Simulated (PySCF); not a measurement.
**What a change does: NMR shielding calculation on CH7ClO2Si2**

System: CH7ClO2Si2.
Method of run A: GIAO PBE0/STO-3G NMR shielding, non-relativistic, gas phase (PySCF 2.14.0).

The geometry comes from this level: PBE0-D3(BJ)/def2-SVP. Text and figures count atoms from 1; the logs count them from 0 in places.

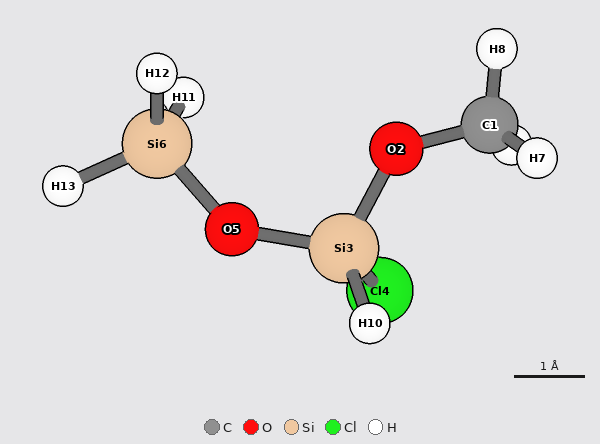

**Figure 1.** The structure (ball-and-stick view, seen at a tilt; atoms are numbered from 1 in the order of the input). Bond lengths as drawn: Cl–Si 2.07 Å, C–H 1.10 Å, C–O 1.40 Å, H–Si 1.48 to 1.49 Å and O–Si 1.63 to 1.67 Å.

Input file, run A:
```
{"job": {"kind": "nmr", "xc": "PBE0", "basis": "STO-3G", "pop": true}, "charge": 0, "multiplicity": 1}
C     -2.215481    -0.819828    -0.129200
O     -0.963894    -0.266303     0.180500
Si    -0.264346     1.079900    -0.450400
Cl    -0.485826     1.020377    -2.504536
O      1.318435     1.031930    -0.052029
Si     2.515577    -0.116465     0.154056
H     -3.039096    -0.225624     0.303606
H     -2.264702    -1.833286     0.295251
H     -2.370317    -0.888919    -1.219499
H     -0.858308     2.340837     0.038929
H      2.401935    -1.171854    -0.894673
H      2.396474    -0.736551     1.504286
H      3.826169     0.578332     0.032069
```

The first line tells a small driver script what to run in PySCF; the rest is the geometry in Å.

Launched with:
```bash
OMP_NUM_THREADS=1 python <driver script> task.json out
```

Hardware: 1 CPU thread, shared host.

Output (run A):
```
coarse grid: 12472 points
cycle   1  E = -1217.0568807405  dE =  1.667e-01  |g| = 7.787e-01  |ddm| = 4.240e+00
cycle   2  E = -1216.9026929926  dE =  1.542e-01  |g| = 1.154e+00  |ddm| = 2.760e+00
cycle   3  E = -1217.2777372814  dE = -3.750e-01  |g| = 1.096e-01  |ddm| = 1.713e+00
cycle   4  E = -1217.2816291337  dE = -3.892e-03  |g| = 4.803e-02  |ddm| = 2.637e-01
cycle   5  E = -1217.2823325102  dE = -7.034e-04  |g| = 1.167e-02  |ddm| = 8.444e-02
cycle   6  E = -1217.2823835664  dE = -5.106e-05  |g| = 8.246e-04  |ddm| = 2.219e-02
cycle   7  E = -1217.2823838783  dE = -3.119e-07  |g| = 1.865e-04  |ddm| = 1.973e-03
final grid: 106832 points
cycle   8  E = -1217.2118735028  dE = -1.761e-06  |g| = 4.751e-03  |ddm| = 1.403e-02
cycle   9  E = -1217.2118719024  dE =  1.600e-06  |g| = 5.212e-03  |ddm| = 1.429e-02
cycle  10  E = -1217.2118804987  dE = -8.596e-06  |g| = 3.670e-04  |ddm| = 7.883e-03
cycle  11  E = -1217.2118805400  dE = -4.131e-08  |g| = 4.339e-05  |ddm| = 5.344e-04
cycle  12  E = -1217.2118805406  dE = -5.748e-10  |g| = 1.388e-05  |ddm| = 9.156e-05
converged SCF energy = -1217.2118805406

GIAO shielding tensors (ppm)
atom      isotropic    diamagn.    paramagn.     s11        s22        s33       span
  0 C      188.094     245.488     -57.394    165.517    168.171    230.593     65.075
  1 O      407.485     385.948      21.537    309.667    426.843    485.945    176.278
  2 Si     540.699     867.613    -326.914    477.512    539.660    604.926    127.414
  3 Cl    1162.569    1131.292      31.277   1088.246   1190.592   1208.868    120.622
  4 O      470.332     379.048      91.283    290.757    549.570    570.667    279.910
  5 Si     558.027     867.552    -309.525    507.561    518.941    647.580    140.019
  6 H       30.976      29.521       1.456     26.848     27.862     38.219     11.372
  7 H       30.465      30.135       0.330     26.045     27.310     38.040     11.996
  8 H       30.843      30.246       0.597     25.151     31.139     36.239     11.087
  9 H       29.160      31.287      -2.127     24.721     25.516     37.242     12.521
 10 H       30.161      31.751      -1.590     25.905     28.905     35.672      9.767
 11 H       30.031      31.504      -1.474     25.829     27.724     36.539     10.710
 12 H       29.797      29.424       0.373     25.540     27.091     36.759     11.219
```

The input of run B differs as follows (lines with − go, lines with + come):
```diff
-"basis": "STO-3G"
+"basis": "6-31G"
```

How does run B compare with run A?

The total energy of run B is 8810.7 kcal/mol lower, which measures the change of settings and not a stability. The HOMO goes from −4.80 to −8.58 eV. The LUMO goes from 4.79 to 0.26 eV. The dipole moment goes from 2.42 to 2.01 D. Of all shieldings, the largest change is that of Cl4, by −248.6 ppm. The SCF takes 13 iterations against 12. The basis functions go from 49 to 80.

Output (run B):
```
coarse grid: 12472 points
cycle   1  E = -1231.1457006623  dE =  7.446e-01  |g| = 9.148e-01  |ddm| = 3.313e+00
cycle   2  E = -1230.8824704502  dE =  2.632e-01  |g| = 1.487e+00  |ddm| = 2.221e+00
cycle   3  E = -1231.3170912604  dE = -4.346e-01  |g| = 1.215e-01  |ddm| = 1.452e+00
cycle   4  E = -1231.3212430743  dE = -4.152e-03  |g| = 3.978e-02  |ddm| = 2.348e-01
cycle   5  E = -1231.3216238890  dE = -3.808e-04  |g| = 1.632e-02  |ddm| = 5.533e-02
cycle   6  E = -1231.3216770796  dE = -5.319e-05  |g| = 2.825e-03  |ddm| = 1.682e-02
cycle   7  E = -1231.3216791339  dE = -2.054e-06  |g| = 2.905e-04  |ddm| = 4.039e-03
final grid: 106832 points
cycle   8  E = -1231.2525422220  dE = -2.543e-07  |g| = 8.013e-03  |ddm| = 1.355e-02
cycle   9  E = -1231.2525268852  dE =  1.534e-05  |g| = 1.203e-02  |ddm| = 1.524e-02
cycle  10  E = -1231.2525551454  dE = -2.826e-05  |g| = 9.122e-04  |ddm| = 9.797e-03
cycle  11  E = -1231.2525553522  dE = -2.068e-07  |g| = 6.976e-05  |ddm| = 8.930e-04
cycle  12  E = -1231.2525553534  dE = -1.216e-09  |g| = 3.577e-05  |ddm| = 1.286e-04
cycle  13  E = -1231.2525553536  dE = -2.030e-10  |g| = 1.667e-05  |ddm| = 4.357e-05
converged SCF energy = -1231.2525553536

GIAO shielding tensors (ppm)
atom      isotropic    diamagn.    paramagn.     s11        s22        s33       span
  0 C      150.764     239.121     -88.357    124.946    129.461    197.885     72.939
  1 O      295.641     403.886    -108.245    243.463    299.526    343.933    100.470
  2 Si     436.481     878.364    -441.883    413.112    428.133    468.199     55.087
  3 Cl     913.963    1148.606    -234.643    822.886    871.731   1047.270    224.384
  4 O      305.616     406.673    -101.056    241.594    328.479    346.776    105.182
  5 Si     448.887     878.470    -429.582    404.972    415.290    526.400    121.429
  6 H       29.036      27.550       1.486     24.193     26.436     36.480     12.287
  7 H       28.532      27.606       0.926     23.782     26.223     35.591     11.810
  8 H       28.904      27.729       1.175     23.301     28.356     35.054     11.753
  9 H       26.905      28.766      -1.861     22.598     23.384     34.733     12.135
 10 H       27.292      28.582      -1.289     22.727     26.586     32.563      9.836
 11 H       27.303      28.524      -1.221     22.896     25.740     33.273     10.377
 12 H       27.328      28.223      -0.894     22.905     25.437     33.642     10.737
```

The two runs side by side:

```tsv
quantity	run A	run B
outcome	converged	converged
total energy (hartree)	−1217.211881	−1231.252555
HOMO (eV)	−4.80	−8.58
LUMO (eV)	4.79	0.26
dipole moment (D)	2.42	2.01
shielding of C1 (ppm)	188.1	150.8
shielding of O2 (ppm)	407.5	295.6
shielding of Si3 (ppm)	540.7	436.5
shielding of Cl4 (ppm)	1162.6	914.0
shielding of O5 (ppm)	470.3	305.6
shielding of Si6 (ppm)	558.0	448.9
shielding of H11 (ppm)	30.2	27.3
SCF iterations	12	13
basis functions	49	80
wall time (shared host)	6.7 s	13 s
```

Hardware used for the timed runs behind this: one thread of Arm Neoverse N1. The machines were shared with other jobs.
